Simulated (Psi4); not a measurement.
# SiPH5 (SMILES [SiH3]P) at AQCC/6-31G(d,p) (DKH3, density fitting, Cartesian functions)

What is the energy change on altering one bond length of SiPH5 at AQCC/6-31G** (DKH3, density fitting, Cartesian functions)? 

The results are computed with Psi4 1.11.

1 further run of the same task is left out (set aside as unsound or not needed).

## 1. The molecule

SiPH5 has 7 atoms, charge 0, and is taken as a singlet. As SMILES, `[SiH3]P`. Geometry: relaxed at GFN2-xTB.

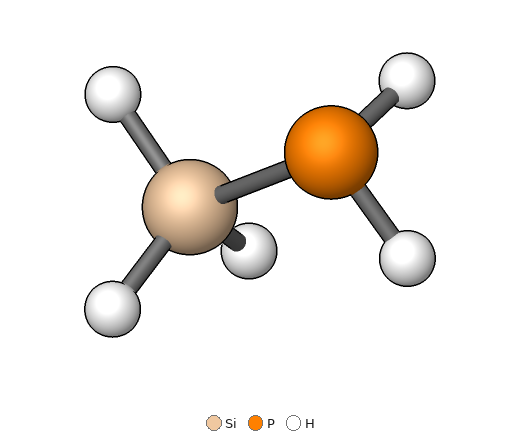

Viewed from a chosen angle; silicon light orange, phosphorus orange, hydrogen white.

## 2. A single-point energy at AQCC/6-31G(d,p) (DKH3, density fitting, Cartesian functions)

The input, h5psi.inp:

```
memory 1.6 GB

molecule molecule1 {
  Si
  P 1 r2
  H 1 r3 2 a3
  H 1 r4 3 a4 2 d4
  H 1 r5 3 a5 4 d5
  H 2 r6 1 a6 3 d6
  H 2 r7 6 a7 1 d7

  r2 = 2.234185
  r3 = 1.46213
  a3 = 106.8596
  r4 = 1.462168
  a4 = 111.05503
  d4 = 116.07187
  r5 = 1.464997
  a5 = 109.50707
  d5 = 121.03128
  r6 = 1.382955
  a6 = 95.66174
  d6 = -73.9219
  r7 = 1.383264
  a7 = 92.23632
  d7 = 96.08387
}

set {
  basis 6-31G**
  scf_type df
  freeze_core true
  relativistic dkh
  dkh_order 3
}

e, wfn = energy('aqcc', return_wfn=True)
```

Command:

```sh
$ psi4 -n 1 h5psi.inp h5psi.out
```

h5psi.out:

```text
Psi4 1.11 release

Relativistic analytic gradients are not implemented yet, re-routing to finite differences.

   => Loading Basis Set <=

    Name: 6-31G**
    Role: ORBITAL
    Keyword: BASIS

         ---------------------------------------------------------
                                   SCF
                              RHF Reference
                        1 Threads,   1525 MiB Core
         ---------------------------------------------------------

  ==> Geometry <==

    Molecular point group: c1
    Full point group: C1

    Geometry (in Angstrom), charge = 0, multiplicity = 1:

       Center              X                  Y                   Z               Mass
    ------------   -----------------  -----------------  -----------------  -----------------
         SI          -0.024747688295     0.014513018095    -1.133787398282    27.976926534650
         P           -0.024747688295     0.014513018095     1.100397601718    30.973761998420
         H           -0.024747688295     1.413798220290    -1.557845247895     1.007825032230
         H           -1.250443577329    -0.662147638116    -1.555373930521     1.007825032230
         H            1.134730162117    -0.671180279057    -1.709679772475     1.007825032230
         H            1.297630517672     0.395650377250     1.236833395641     1.007825032230
         H            0.290396599733    -1.325030344292     1.240850268845     1.007825032230

  Running in c1 symmetry.

  Rotational constants: A =      1.77877  B =      0.18941  C =      0.18859 [cm^-1]
  Rotational constants: A =  53326.18008  B =   5678.24506  C =   5653.68652 [MHz]
  Nuclear repulsion =   91.502962128020997

  Charge       = 0
  Multiplicity = 1
  Electrons    = 34
  Nalpha       = 17
  Nbeta        = 17

  ==> Algorithm <==

  SCF Algorithm Type is DF.
  DIIS enabled.
  MOM disabled.
  Fractional occupation disabled.
  Guess Type is SAD.
  Energy threshold   = 1.00e-08
  Density threshold  = 1.00e-08
  Integral threshold = 1.00e-12

  ==> Primary Basis <==

  Basis Set: 6-31G**
    Blend: 6-31G**
    Number of shells: 31
    Number of basis functions: 63
    Number of Cartesian functions: 63
    Spherical Harmonics?: false
    Max angular momentum: 2

   => Loading Basis Set <=

    Name: (6-31G** AUX)
    Role: JKFIT
    Keyword: DF_BASIS_SCF

   => Loading Basis Set <=

    Name: (6-31G** AUX)
    Role: DECON
    Keyword: BASIS_RELATIVISTIC

  ==> Integral Setup <==

  DFHelper Memory: AOs need 0.013 GiB; user supplied 1.118 GiB.
  SCF_SUBTYPE=INCORE selected. In-core MEM_DF algorithm will be used.
  Using in-core AOs.

  ==> MemDFJK: Density-Fitted J/K Matrices <==

    J tasked:                   Yes
    K tasked:                   Yes
    wK tasked:                   No
    Memory [MiB]:              1144
    Algorithm:                 Core
    Schwarz Cutoff:           1E-12
    Mask sparsity (%):       0.8566
    Fitting Condition:        1E-10

   => Auxiliary Basis Set <=

  Basis Set: (6-31G** AUX)
    Blend: CC-PVDZ-JKFIT
    Number of shells: 117
    Number of basis functions: 385
    Number of Cartesian functions: 385
    Spherical Harmonics?: false
    Max angular momentum: 3

    Computing 3-order Douglas-Kroll-Hess integrals.
    Adding Douglas-Kroll-Hess corrections to the potential integrals.
  Minimum eigenvalue in the overlap matrix is 6.9815193126E-03.
  Reciprocal condition number of the overlap matrix is 1.2325057227E-03.
    Using symmetric orthogonalization.

  ==> Pre-Iterations <==

  SCF Guess: Superposition of Atomic Densities via on-the-fly atomic UHF (no occupation information).

   -------------------------
    Irrep   Nso     Nmo
   -------------------------
     A         63      63
   -------------------------
    Total      63      63
   -------------------------

  ==> Iterations <==

                           Total Energy        Delta E     RMS |[F,P]|

   @DF-RHF iter SAD:  -633.27069590836220   -6.33271e+02   0.00000e+00
   @DF-RHF iter   1:  -633.75119043069833   -4.80495e-01   2.80377e-03 ADIIS/DIIS
   @DF-RHF iter   2:  -633.78628273222751   -3.50923e-02   8.79361e-04 ADIIS/DIIS
   @DF-RHF iter   3:  -633.78986684694883   -3.58411e-03   2.81466e-04 ADIIS/DIIS
   @DF-RHF iter   4:  -633.79042112933871   -5.54282e-04   4.41132e-05 DIIS
   @DF-RHF iter   5:  -633.79043488342234   -1.37541e-05   9.19898e-06 DIIS
   @DF-RHF iter   6:  -633.79043550229278   -6.18870e-07   2.36596e-06 DIIS
   @DF-RHF iter   7:  -633.79043554794907   -4.56563e-08   3.97863e-07 DIIS
   @DF-RHF iter   8:  -633.79043554912710   -1.17802e-09   9.63431e-08 DIIS
   @DF-RHF iter   9:  -633.79043554919917   -7.20775e-11   2.43338e-08 DIIS
   @DF-RHF iter  10:  -633.79043554920281   -3.63798e-12   5.14731e-09 DIIS
  Energy and wave function converged.

  ==> Post-Iterations <==

    Orbital Energies [Eh]
    ---------------------

    Doubly Occupied:

       1A    -80.152504     2A    -68.947563     3A     -7.513951
       4A     -6.158571     5A     -5.375529     6A     -5.374999
       7A     -5.373797     8A     -4.240425     9A     -4.240317
      10A     -4.240165    11A     -0.868384    12A     -0.710064
      13A     -0.539247    14A     -0.504562    15A     -0.486582
      16A     -0.448196    17A     -0.365399

    Virtual:

      18A      0.132897    19A      0.165191    20A      0.177010
      21A      0.179226    22A      0.198955    23A      0.282978
      24A      0.321015    25A      0.384682    26A      0.384853
      27A      0.456411    28A      0.466882    29A      0.482530
      30A      0.522332    31A      0.682788    32A      0.729252
      33A      0.779618    34A      0.851127    35A      0.868849
      36A      0.869803    37A      0.892721    38A      0.896556
      39A      1.012568    40A      1.018106    41A      1.108564
      42A      1.325280    43A      1.424529    44A      1.448710
      45A      1.477239    46A      1.508649    47A      2.268693
      48A      2.308351    49A      2.368955    50A      2.370804
      51A      2.374512    52A      2.473541    53A      2.495962
      54A      2.521993    55A      2.540405    56A      2.544219
      57A      2.834062    58A      3.048028    59A      3.122268
      60A      3.123943    61A      3.152977    62A      3.346966
      63A      3.906627

    Final Occupation by Irrep:
              A
    DOCC [    17 ]
    NA   [    17 ]
    NB   [    17 ]

  @DF-RHF Final Energy:  -633.79043554920281

   => Energetics <=

    Nuclear Repulsion Energy =             91.5029621280209966
    One-Electron Energy =               -1059.5062869658802356
    Two-Electron Energy =                 334.2128892886565268
    Total Energy =                       -633.7904355492028117

Computation Completed

Properties will be evaluated at   0.000000,   0.000000,   0.000000 [a0]

Properties computed using the SCF density matrix

 Multipole Moments:

 ------------------------------------------------------------------------------------
     Multipole            Electronic (a.u.)      Nuclear  (a.u.)        Total (a.u.)
 ------------------------------------------------------------------------------------

 L = 1.  Multiply by 2.5417464519 to convert [e a0] to [Debye]
 Dipole X            :         -1.1146065            1.3792791            0.2646725
 Dipole Y            :          0.6542868           -0.8088635           -0.1545767
 Dipole Z            :          2.9543946           -3.2357305           -0.2813359
 Magnitude           :                                                    0.4160473

 ------------------------------------------------------------------------------------

	total time  =          1 seconds =       0.02 minutes
   => Loading Basis Set <=

    Name: (6-31G** AUX)
    Role: DECON
    Keyword: BASIS_RELATIVISTIC

 MINTS: Wrapper to libmints.

   Calculation information:
      Number of threads:                 1
      Number of atoms:                   7
      Number of AO shells:              31
      Number of SO shells:              31
      Number of primitives:             79
      Number of atomic orbitals:        63
      Number of basis functions:        63

      Number of irreps:                  1
      Integral cutoff                 1.00e-12
      Number of functions per irrep: [  63 ]

 OEINTS: Overlap, kinetic, potential, dipole, and quadrupole integrals
         stored in file 35.

      Computing two-electron integrals...done
      Computed 1611461 non-zero two-electron integrals.
        Stored in file 33.

        ==> Transform all two-electron integrals <==

	Presorting SO-basis two-electron integrals.
	Sorting File: SO Ints (nn|nn) nbuckets = 1
	Constructing frozen core operators
	Starting first half-transformation.
	Sorting half-transformed integrals.
	First half integral transformation complete.
	Starting second half-transformation.
	Two-electron integral transformation complete.

	total time  =          0 seconds =       0.00 minutes

        **********************************************************
        *                                                        *
        *                   CCSD Integral Sort                   *
        *                                                        *
        **********************************************************

        CC integral sort will use                     53.49 mb

        Number of (ab|cd) temporary files:                2
        Number of (ab|ci) temporary files:                3
        Starting temporary file number:                 270

        Initial sort........done.

        Sort (IJ|KL)........done.
        Sort (IJ|KA) 1/2....done.
        Sort (IJ|KA) 2/2....done.
        Sort (IA|JB)........done.
        Sort (IJ|AB)........done.
        Sort (IA|BC) 1/3....done.
        Sort (IA|BC) 2/3....done.
        Sort (IA|BC) 3/3....done.
        Sort (AB|CD) 1/2....done.
        Sort (AB|CD) 2/2....done.

	total time  =          1 seconds =       0.02 minutes

        *******************************************************
        *                                                     *
        *                        AQCC                         *
        *         Averaged Quadratic Coupled Cluster          *
        *                                                     *
        *                                                     *
        *******************************************************

  ==> Input parameters <==

        Freeze core orbitals?                 yes
        Use frozen natural orbitals?           no
        r_convergence:                  1.000e-07
        e_convergence:                  1.000e-06
        Number of DIIS vectors:                 8
        Number of frozen core orbitals:        10
        Number of active occupied orbitals:     7
        Number of active virtual orbitals:     46
        Number of frozen virtual orbitals:      0

  ==> Memory <==

        available memory =                           1525.88 mb
        minimum memory requirements for QCISD =         2.42 mb
        (T) algorithm:                                  1.72 mb (low-memory)
        memory requirements for QCISD(T) =              1.72 mb

  ==> Define tiling <==

        v(ab,cd) diagrams will be evaluated in   1 blocks.
        v(ab,ci) diagrams will be evaluated in   1 blocks over ov2.
        v(ab,ci) diagrams will be evaluated in   1 blocks over ov.

  Allocate cpu memory (    11.33 mb).....done.
  Initialize cpu memory..................done.

  Begin AQCC iterations

   Iter  DIIS          Energy       d(Energy)          |d(T)|     time
      0   0 1   -0.2157762814   -0.1690099283    0.2754999272        0
      1   1 1   -0.2449862580   -0.0292099767    0.0564866255        0
      2   2 1   -0.2549046931   -0.0099184351    0.0208197560        0
      3   3 1   -0.2563874672   -0.0014827740    0.0048940916        0
      4   4 1   -0.2564636479   -0.0000761807    0.0017016371        0
      5   5 1   -0.2564734518   -0.0000098039    0.0005352048        0
      6   6 1   -0.2564744229   -0.0000009711    0.0001825113        0
      7   7 1   -0.2564745377   -0.0000001148    0.0000552997        0
      8   8 1   -0.2564745484   -0.0000000107    0.0000167058        0
      9   8 2   -0.2564745494   -0.0000000010    0.0000045875        0
     10   8 3   -0.2564745495   -0.0000000001    0.0000012846        0
     11   8 4   -0.2564745495   -0.0000000000    0.0000004324        0
     12   8 5   -0.2564745495   -0.0000000000    0.0000001266        0
     13   8 6   -0.2564745495   -0.0000000000    0.0000000415        0

  AQCC iterations converged!

  AQCC variational energy:      -0.256474549478
  AQCC transition energy:       -0.256474550067

        OS SCS-MP2 correlation energy:          -0.217683428067
        SS SCS-MP2 correlation energy:          -0.011457808222
        SCS-MP2 correlation energy:             -0.229141236289
      * SCS-MP2 total energy:                 -634.019576785491

        OS MP2 correlation energy:              -0.181402856723
        SS MP2 correlation energy:              -0.034373424665
        MP2 correlation energy:                 -0.215776281387
      * MP2 total energy:                     -634.006211830590

        OS AQCC correlation energy:             -0.220914361209
        SS AQCC correlation energy:             -0.035560188858
        AQCC correlation energy:                -0.256474549478
      * AQCC total energy:                    -634.046910098681

  Total time for AQCC iterations:       0.14 s (user)
                                        0.15 s (system)
                                           0 s (total)

  Time per iteration:                   0.01 s (user)
                                        0.01 s (system)
                                        0.00 s (total)

	total time  =          0 seconds =       0.00 minutes

    Psi4 run time: 0:00:01.76
```

It took 2.6 s on 1 thread of Intel Xeon 6975P-C (Granite Rapids), shared host; peak memory 0.29 GiB.

(Part 1 of 2 ends here.)
